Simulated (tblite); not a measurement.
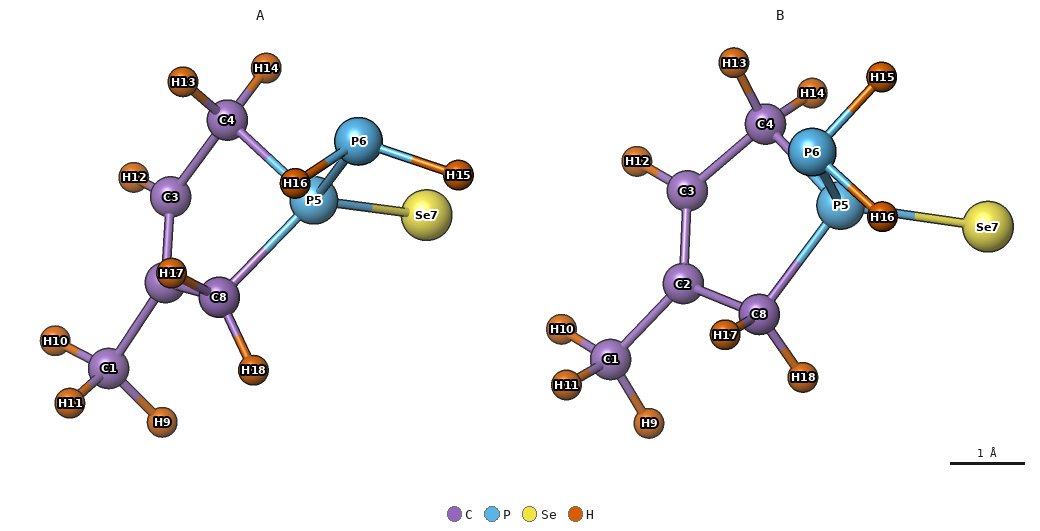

Two geometries of C₅H₁₀P₂Se, drawn at one scale. One is the start of a relaxation, the other its converged end. Style: ball-and-stick. Shown from a free direction.

Computed with GFN2-xTB geometry optimisation, gas phase in tblite 0.8.0. 

Which geometry has the lower energy?

Structure B is the relaxed one. The energy falls by 134.6 kJ/mol in 127 geometry steps. The largest move after the best rigid fit is that of H15, 1.87 Å. By element the largest moves are H 1.87 Å, P 0.95 Å, Se 0.90 Å, C 0.44 Å. Some distances before and after: P5–Se7 1.950 → 2.106 Å, P6–H15 1.453 → 1.392 Å, P5–P6 2.136 → 2.195 Å, P6–H16 1.441 → 1.392 Å. Bond angles that change, for instance: P5–P6–H15 108.1° → 90.8°, H15–P6–H16 107.3° → 92.3°, C4–P5–Se7 105.3° → 115.3°. Among other motions, torsion angles change about P5–C8 by about 40°, C4–P5 by about 30°, C3–C4 by about 25°. Cost: 2 s on 1 thread of Arm Neoverse N1, with other jobs on the host.
